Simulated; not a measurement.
# SnO (model cell, started as wurtzite): a soft mode frozen in, part 2 of 2

Wanted: the energy along a soft mode of SnO (model cell, started as wurtzite) and the structure at the end.

DFT PBEsol, scalar-relativistic, plane waves, PAW.

So far, highest frequency on the path or at a solved wavevector (cm⁻¹): step 2 (the dispersion) 390. Also lowest frequency on the path (cm⁻¹): step 2 -287.

The structure was built from a prototype and need not be the compound's stable phase.

**5. Energy along the mode, all amplitudes (two of the runs are shown above)**

An imaginary frequency means negative curvature, so the energy should fall and then rise again as anharmonic terms take over.

This step gave:

* depth at the lowest point sampled: 73.51 meV/atom
* largest atomic shift at that point: 0.32 Å

The energy from the parent by largest shift of an atom, one sign:

```
largest shift of an atom, one sign (Å)  energy from the parent (meV/atom)
                                 0.000                                  0
                                 0.040                              -1.93
                                 0.080                              -7.51
                                 0.140                              -21.6
                                 0.220                              -46.4
                                 0.320                              -73.5
                                 0.450                              -60.3
                                 0.600                                130
```

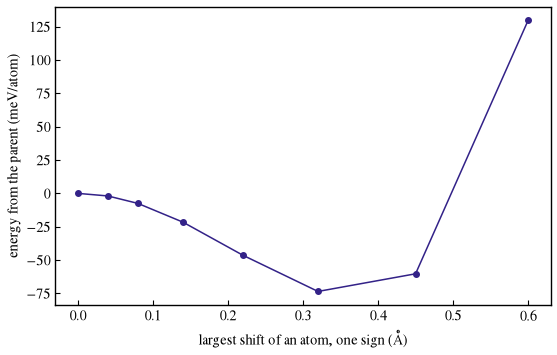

Energy from the parent against largest shift of an atom, one sign.

Displacement at unit largest shift by atom:

```
atom  x (Å)  y (Å)  z (Å)  size
 Sn1  -0.02  -0.01   0.00  0.02
 Sn2   0.00   0.02   0.00  0.02
 Sn3   0.02  -0.01   0.00  0.02
 Sn4   0.00  -0.02   0.00  0.02
 Sn5   0.02   0.01   0.00  0.02
 Sn6  -0.02   0.01   0.00  0.02
  O7  -0.87  -0.50   0.00  1.00
  O8   0.00   1.00   0.00  1.00
  O9   0.87  -0.50   0.00  1.00
 O10   0.00  -1.00   0.00  1.00
 O11   0.87   0.50   0.00  1.00
 O12  -0.87   0.50   0.00  1.00
```

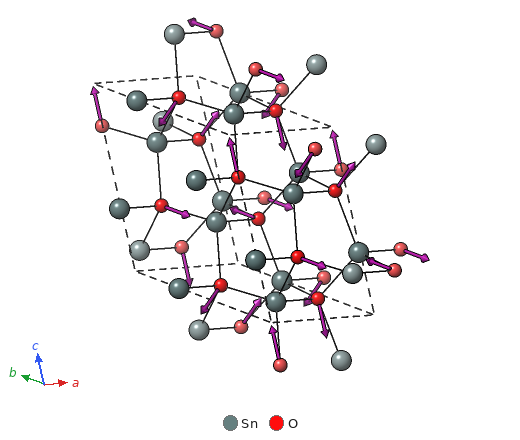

Displacement at unit largest shift as arrows, the longest 1 Å. Some periodic images of atoms are drawn too.

The lowest of the steps tried is at 0.32 Å, 73.5 meV/atom below the parent; the bottom of the well need not coincide with a step.

**6. Relaxation from the frozen mode**

Starting from the lowest point found, all atoms and the cell are let go, so that strain and other modes of the same symmetry can join in.

File input.yaml:

```yaml
crystal:
  lattice:
    - [0.0, 0.0, 5.3898076816]
    - [6.1306930265, 3.5395634182, 0.0]
    - [-5.3252e-06, 7.0791176129, 0.0]
  atoms:
    - { symbol: Sn, position: [0.9836844616, 0.999163411, 0.3333333357] }
    - { symbol: Sn, position: [0.9836844616, 0.333333331, 0.6675032556] }
    - { symbol: Sn, position: [0.9836844679, 0.6675032276, 0.9991634087] }
    - { symbol: Sn, position: [0.4836844616, 0.3333333357, 0.999163411] }
    - { symbol: Sn, position: [0.4836844616, 0.6675032556, 0.333333331] }
    - { symbol: Sn, position: [0.4836844679, -0.0008365609, 0.667503258] }
    - { symbol: O, position: [0.3913156603, 0.9547967316, 0.3333342586] }
    - { symbol: O, position: [0.3913156603, 0.333332408, 0.7118699351] }
    - { symbol: O, position: [0.3913152882, 0.7118692206, 0.9547958063] }
    - { symbol: O, position: [0.8913156603, 0.3333342586, 0.9547967316] }
    - { symbol: O, position: [0.8913156603, 0.7118699351, 0.333332408] }
    - { symbol: O, position: [0.8913152882, -0.0452025539, 0.7118708604] }
kpoints:
  mp_grid: { grid: [6, 6, 6] }
hamiltonian:
  xc: pbesol
scf:
  occupations: { method: fixed }
output:
  forces: true
  stress: true
  eigenvalues: true
relax:
  adjacent_minimum: "off"
  f_tol: 0.002
  max_steps: 120
  cell: { stress_tol: 0.03 }
```

The run is started by

```sh
$ dft run input.yaml --threads 4 --pin off --max-ram 7168MiB --backend cpu --events-out ev --progress --plain --runs-dir out
```

Numbers of over 12 decimals in the logs are rounded to 6 here.

Log:

```text
[...]
Crystal: 12 atoms, lattice volume = 233.917 Å³
Basis set: ecut = 420 eV, 4585 PW (Γ), exchange–correlation on 80×96×96 points (8 copies of the dense FFT grid, shifted against one another)
Bands: 72, of which v1, the nominal top of the filled ones, is band 60 counted from 1 (59 counted from 0)
Symmetry: 12 space group operations
[...]
k-points: 28 of 216 (time reversal used)
[...]
SCF iter   1: F=—  HF=-39059.917113 eV  |F-HF|=—  |Δ(HF+E_count)|=         —  Δρ=1.80e-2  dr2=7.31e-1  ethr=1.77e-3  ⟨swp⟩=5.0  Hψ=6462  notcnv=0  defer=246
[...]
SCF iter   8: F=-39059.769349 eV  HF=-39059.769349 eV  |F-HF|=1.08e-9  |Δ(HF+E_count)|=   1.50e-7  Δρ=1.79e-6  dr2=1.08e-8  ethr=8.33e-11  ⟨swp⟩=12.0  Hψ=9725  notcnv=0
SCF 1 converged in 8 iterations: F = -39059.769349 eV  dr2 = 1.08e-8
[...]
relax step   1: F+E_penalty+E_count = -39059.76934943 eV  Δ(F+E_penalty+E_count) = +0.000e0 eV  max|allowed force component| = 7.119e-1 eV/Å  Δτ_max = 0.0000 Å  P = +1.185 GPa  Ω = 233.917 Å³  (8 SCF iters, dr2 threshold 1.00e-7 eV, accepted)
Crystal: 12 atoms, lattice volume = 234.299 Å³
Basis set: ecut = 420 eV, 4571 PW (Γ), exchange–correlation on 80×96×96 points (8 copies of the dense FFT grid, shifted against one another)
[...]
iter 1 solved again at ethr=1.71e-3 eV; its pass at ethr=3.10e-3 eV (dr2=2.05e0 eV) is discarded
[...]
SCF iter   7: F=-39060.338971 eV  HF=-39060.338970 eV  |F-HF|=7.26e-7  |Δ(HF+E_count)|=   1.90e-5  Δρ=1.77e-5  dr2=1.01e-6  ethr=1.00e-9  ⟨swp⟩=12.8  Hψ=12601  notcnv=0
SCF 2 converged in 7 iterations: F = -39060.338971 eV  dr2 = 1.01e-6
[...]
relax step   2: F+E_penalty+E_count = -39060.33897072 eV  Δ(F+E_penalty+E_count) = -5.696e-1 eV  max|allowed force component| = 7.265e-1 eV/Å  Δτ_max = 0.1907 Å  P = -4.600 GPa  Ω = 234.299 Å³  energy of the carried Pulay correction = -9.475e-4 eV  (7 SCF iters, dr2 threshold 1.20e-6 eV, accepted)
Crystal: 12 atoms, lattice volume = 224.831 Å³
Basis set: ecut = 420 eV, 4415 PW (Γ), exchange–correlation on 80×96×96 points (8 copies of the dense FFT grid, shifted against one another)
[...]
SCF iter   7: F=-39060.555288 eV  HF=-39060.555288 eV  |F-HF|=1.51e-7  |Δ(HF+E_count)|=   3.99e-6  Δρ=4.79e-6  dr2=7.09e-8  ethr=1.00e-9  ⟨swp⟩=12.6  Hψ=10735  notcnv=0
SCF 3 converged in 7 iterations: F = -39060.555288 eV  dr2 = 7.09e-8
[...]
relax step   3: F+E_penalty+E_count = -39060.55528769 eV  Δ(F+E_penalty+E_count) = -2.163e-1 eV  max|allowed force component| = 2.744e-1 eV/Å  Δτ_max = 0.0312 Å  P = -0.641 GPa  Ω = 224.831 Å³  energy of the carried Pulay correction = +2.301e-2 eV  (7 SCF iters, dr2 threshold 1.20e-6 eV, accepted)
[... from here on, the SCF cycles and remarks between the steps are left out ...]
relax step   4: F+E_penalty+E_count = -39060.63899428 eV  Δ(F+E_penalty+E_count) = -8.371e-2 eV  max|allowed force component| = 2.122e-1 eV/Å  Δτ_max = 0.0355 Å  P = +0.080 GPa  Ω = 222.938 Å³  energy of the carried Pulay correction = +2.791e-2 eV  (6 SCF iters, dr2 threshold 1.20e-6 eV, accepted)
relax step   5: F+E_penalty+E_count = -39060.71737808 eV  Δ(F+E_penalty+E_count) = -7.838e-2 eV  max|allowed force component| = 5.747e-2 eV/Å  Δτ_max = 0.0739 Å  P = +0.041 GPa  Ω = 228.563 Å³  energy of the carried Pulay correction = +1.345e-2 eV  (6 SCF iters, dr2 threshold 1.20e-6 eV, accepted)
relax step   6: F+E_penalty+E_count = -39060.71332236 eV  Δ(F+E_penalty+E_count) = +4.056e-3 eV  max|allowed force component| = 1.417e-1 eV/Å  Δτ_max = 0.0224 Å  P = -0.657 GPa  Ω = 229.164 Å³  energy of the carried Pulay correction = +1.192e-2 eV  (7 SCF iters, dr2 threshold 2.06e-7 eV, rejected (line search))
relax step   7: F+E_penalty+E_count = -39060.72130548 eV  Δ(F+E_penalty+E_count) = -3.927e-3 eV  max|allowed force component| = 1.222e-2 eV/Å  Δτ_max = 0.0112 Å  P = +0.004 GPa  Ω = 228.183 Å³  energy of the carried Pulay correction = +1.441e-2 eV  (9 SCF iters, accepted)
relax step   8: F+E_penalty+E_count = -39060.72166726 eV  Δ(F+E_penalty+E_count) = -3.618e-4 eV  max|allowed force component| = 4.820e-4 eV/Å  Δτ_max = 0.0023 Å  P = -0.005 GPa  Ω = 228.091 Å³  energy of the carried Pulay correction = +1.465e-2 eV  (6 SCF iters, dr2 threshold 9.33e-9 eV, accepted)
relax step   9: F+E_penalty+E_count = -39060.70853866 eV  Δ(F+E_penalty+E_count) = +1.313e-2 eV  max|allowed force component| = 2.282e-4 eV/Å  Δτ_max = 0.0000 Å  P = -0.083 GPa  Ω = 228.091 Å³  stress off target by 9.55e-2 GPa  SCF on the basis re-selected at this cell (its energy is not comparable with the rows above)  (6 SCF iters)
relax step  10: F+E_penalty+E_count = -39060.71020506 eV  Δ(F+E_penalty+E_count) = -1.666e-3 eV  max|allowed force component| = 2.075e-2 eV/Å  Δτ_max = 0.0015 Å  P = +0.096 GPa  Ω = 227.472 Å³  energy of the carried Pulay correction = +1.595e-3 eV  (6 SCF iters, dr2 threshold 2.28e-8 eV, accepted)
relax step  11: F+E_penalty+E_count = -39060.71005147 eV  Δ(F+E_penalty+E_count) = +1.536e-4 eV  max|allowed force component| = 7.130e-4 eV/Å  Δτ_max = 0.0009 Å  P = +0.002 GPa  Ω = 227.569 Å³  energy of the carried Pulay correction = +1.344e-3 eV  (6 SCF iters, dr2 threshold 2.69e-8 eV, accepted)
[...]
SCF iter   5: F=-39060.708725 eV  HF=-39060.708725 eV  |F-HF|=2.18e-11  |Δ(HF+E_count)|=  9.46e-11  Δρ=1.00e-7  dr2=3.63e-11  ethr=1.00e-12  ⟨swp⟩=12.2  Hψ=9689  notcnv=0
SCF 12 converged in 5 iterations: F = -39060.708725 eV  dr2 = 3.63e-11
relax step  12: F+E_penalty+E_count = -39060.70872526 eV  Δ(F+E_penalty+E_count) = +1.326e-3 eV  max|allowed force component| = 6.563e-4 eV/Å  Δτ_max = 0.0000 Å  P = -0.004 GPa  Ω = 227.569 Å³  stress off target by 8.08e-3 GPa  SCF on the basis re-selected at this cell (its energy is not comparable with the rows above)  (5 SCF iters)
[...]
SCF converged after 5 iterations
Free energy (F): -39060.708725 eV
[...]
Internal energy: -39060.708725 eV  (E = F + TS)
E sigma→0 (E₀):  -39060.708725 eV
Fermi energy:    8.178472 eV
[...]
--- Forces (eV/Å), atoms counted from 1 ---
  atom   1  Sn     0.00056835     0.00032814    -0.00020918
  atom   2  Sn     0.00000000    -0.00065627    -0.00020918
  atom   3  Sn    -0.00056835     0.00032814    -0.00020918
  atom   4  Sn    -0.00000000     0.00065627    -0.00020918
  atom   5  Sn    -0.00056835    -0.00032814    -0.00020918
  atom   6  Sn     0.00056835    -0.00032814    -0.00020918
  atom   7  O      0.00029676     0.00017134     0.00020928
  atom   8  O      0.00000000    -0.00034267     0.00020928
  atom   9  O     -0.00029676     0.00017133     0.00020928
  atom  10  O     -0.00000000     0.00034267     0.00020928
  atom  11  O     -0.00029676    -0.00017134     0.00020928
  atom  12  O      0.00029676    -0.00017133     0.00020928
  max |Σ_I F_I| component: 5.85e-7 eV/Å
--- Stress (GPa, compression-positive) ---
       -0.008079      -0.000000       0.000000
       -0.000000      -0.008079       0.000000
        0.000000       0.000000       0.005444
  P = ⅓ Tr σ = -0.0036 GPa (-0.036 kbar)
--- Band table (eV; the first three rows and the last of 28) ---
  k-point 0: bands = [... 56 lower, 7.5851, 7.5851, 7.8375, 7.8375, 9.0711, 9.7397, 10.4274, 10.4274, ... 8 higher]
  k-point 1: bands = [... 56 lower, 7.1596, 7.3023, 7.9845, 8.0775, 9.1398, 9.8406, 10.5259, 10.5802, ... 8 higher]
  k-point 2: bands = [... 56 lower, 7.0044, 7.0522, 8.0686, 8.0755, 9.3599, 10.0345, 10.7988, 10.8925, ... 8 higher]
  k-point 27: bands = [... 56 lower, 6.8936, 6.8936, 6.8936, 6.8936, 10.4958, 10.4958, 10.4958, 10.4958, ... 8 higher]
--- Relaxed structure (10 steps of the walk, 9 accepted, 2 SCFs on fresh bases) ---
  F+E_penalty+E_count = -39060.70872526 eV   max|allowed force component| = 6.563e-4 eV/Å   (the final SCF, on the basis selected at the relaxed cell)
  cell:  # Å, volume = 227.5686 Å³
    - [0, 0, 5.380568]
    - [6.052116, 3.494197, 0]
    - [-5.256942391182876e-6, 6.988385, 0]
  atoms:
    - { symbol: Sn, position: [1.003031, 1.025166, 0.333333] }
    - { symbol: Sn, position: [1.003031, 0.333333, 0.641501] }
    - { symbol: Sn, position: [1.003031, 0.641501, 1.025166] }
    - { symbol: Sn, position: [0.503031, 0.333333, 1.025166] }
    - { symbol: Sn, position: [0.503031, 0.641501, 0.333333] }
    - { symbol: Sn, position: [0.503031, 0.025166, 0.641501] }
    - { symbol: O, position: [0.371969, 0.919360, 0.333333] }
    - { symbol: O, position: [0.371969, 0.333333, 0.747307] }
    - { symbol: O, position: [0.371969, 0.747307, 0.919360] }
    - { symbol: O, position: [0.871969, 0.333333, 0.919360] }
    - { symbol: O, position: [0.871969, 0.747307, 0.333333] }
    - { symbol: O, position: [0.871969, -0.080640, 0.747307] }
```

It took 2.1 min on 4 threads of Arm Neoverse V2, shared host; peak memory 0.96 GiB; 8.2 min of CPU time.

Relaxation path:

```
step  energy less that of the first step (eV)  largest force component (eV/Å)  pressure (GPa)  volume (Å³)
   1                                   0.0000                          0.7119            1.18       233.92
   2                                  -0.5696                          0.7265           -4.60       234.30
   3                                  -0.7859                          0.2744           -0.64       224.83
   4                                  -0.8696                          0.2122            0.08       222.94
   5                                  -0.9480                          0.0575            0.04       228.56
   6                                  -0.9440                          0.1417           -0.66       229.16
   7                                  -0.9520                          0.0122            0.00       228.18
   8                                  -0.9523                          0.0005            0.00       228.09
  9*                                  -0.9392                          0.0002           -0.08       228.09
  10                                  -0.9409                          0.0208            0.10       227.47
  11                                  -0.9407                          0.0007            0.00       227.57
 12*                                  -0.9394                          0.0007            0.00       227.57
```

Relaxation steps marked * repeat the geometry before them on a plane-wave basis chosen anew for their cell, so energy and pressure can jump there. Relaxation step 6 was tried and not accepted.

The run keeps the 12 symmetry operations that it works with, so distortions that break them were not tested.

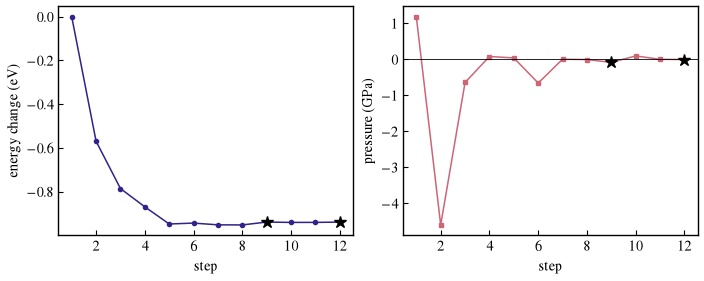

Energy and pressure along the relaxation. Stars mark steps on a basis chosen anew.

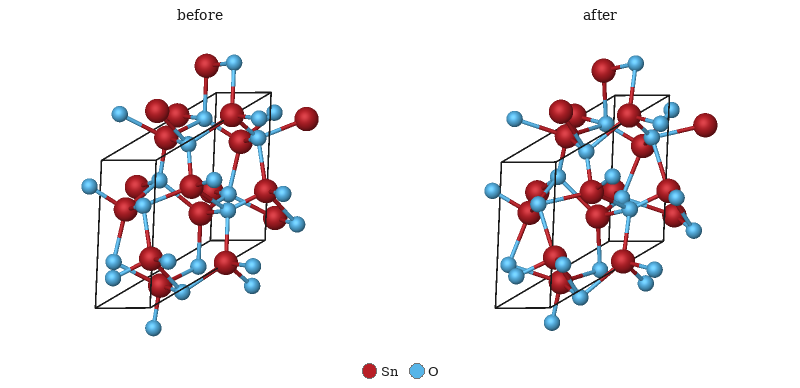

Before and after, at one scale.

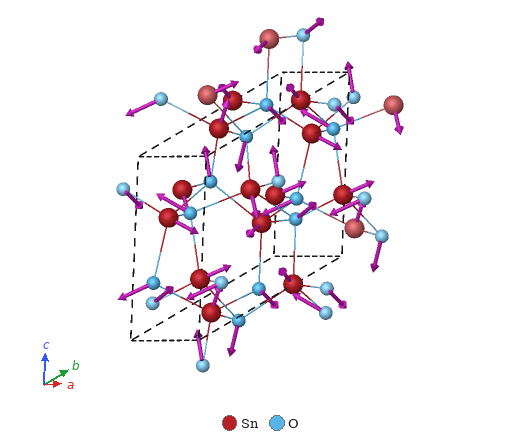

Displacements in the relaxation, exaggerated, measured against the changing cell; the longest in the cell stands for 0.27 Å. Some periodic images of atoms are drawn too.

```
     cell as run  before  after  change
           a (Å)   5.390  5.381  -0.2 %
           b (Å)   7.079  6.988  -1.3 %
           c (Å)   7.079  6.988  -1.3 %
volume (Å³/atom)   19.49  18.96  -2.7 %
```

The atoms that moved most (Å, as changes of fractional coordinates times the final cell):

```
atom      dx      dy      dz  length
 O10   0.000  -0.248  -0.104   0.269
  O8   0.000   0.248  -0.104   0.269
 O11   0.214   0.124  -0.104   0.269
  O7  -0.214  -0.124  -0.104   0.269
 O12  -0.214   0.124  -0.104   0.269
  O9   0.214  -0.124  -0.104   0.269
 Sn1   0.157   0.091   0.104   0.209
 Sn2   0.000  -0.182   0.104   0.209
```

The relaxed structure:

```xyz
12
Lattice="0.0000 0.0000 5.3806 6.0521 3.4942 0.0000 0.0000 6.9884 0.0000" Properties=species:S:1:pos:R:3 pbc="T T T"
Sn    6.2044    5.9116    5.3969
Sn    2.0174    5.6478    5.3969
Sn    3.8824    9.4058    5.3969
Sn    2.0174    8.3290    2.7066
Sn    3.8824    4.5710    2.7066
Sn    0.1523    4.5710    2.7066
O     5.5641    5.5419    2.0014
O     2.0174    6.3872    2.0014
O     4.5228    9.0361    2.0014
O     2.0174    7.5896    4.6917
O     4.5228    4.9407    4.6917
O    -0.4880    4.9407    4.6917
```

This step gave:

- pressure: -0.003571 GPa
- gap on the k-mesh: 0.8926 eV
- volume per atom: 18.96 Å³

The distorted start has space group P6_3cm; the relaxation ends in P6_3cm.

**7. What came out**

| Property | Result |
| --- | --- |
| unstable mode of the parent | q = (0.333, 0.333, 0), 287i cm⁻¹ |
| depth at the lowest point sampled | 73.5 meV/atom |
| largest atomic shift at that point | 0.32 Å |
| space group reached (within 0.01 Å) | P6_3cm |
| energy gained over the parent (first relaxation, on the mesh of the frozen mode) | 152 meV/atom |
| volume per atom, phase reached | 19.0 Å³ |
| gap on the k-mesh, phase reached | 0.893 eV |

What this shows: Along this mode the structure falls into P6_3cm, 152 meV/atom below the parent. At the parent's cell the well is 73.51 meV/atom deep on the steps tried, with its lowest point at a shift of 0.32 Å. Relaxing atoms and cell changes the gain by +78.28 meV/atom against the lowest step (energies at zero smearing). The modes of the phase reached were not computed on this path. Each path keeps the symmetry of its pattern, so a lower phase may lie along a pattern not tried. The program warns that the interpolation holds no quadrupole term, so branches close to Γ can be off in this crystal. Spin-orbit coupling is left out, which can matter for the heavy elements here. The starting cell was built on a prototype and not taken from a measurement, so the phase need not exist.

[Logs are printed without paths, hosts, clocks, repeated set-up lines and the standing remarks that a program may print on its own settings, such as how far it seeks lower states.]

[Hosts, paths, dates, database ids (printed as entryN), source tags and the programs' standing remarks are cut or masked in the printed files.]
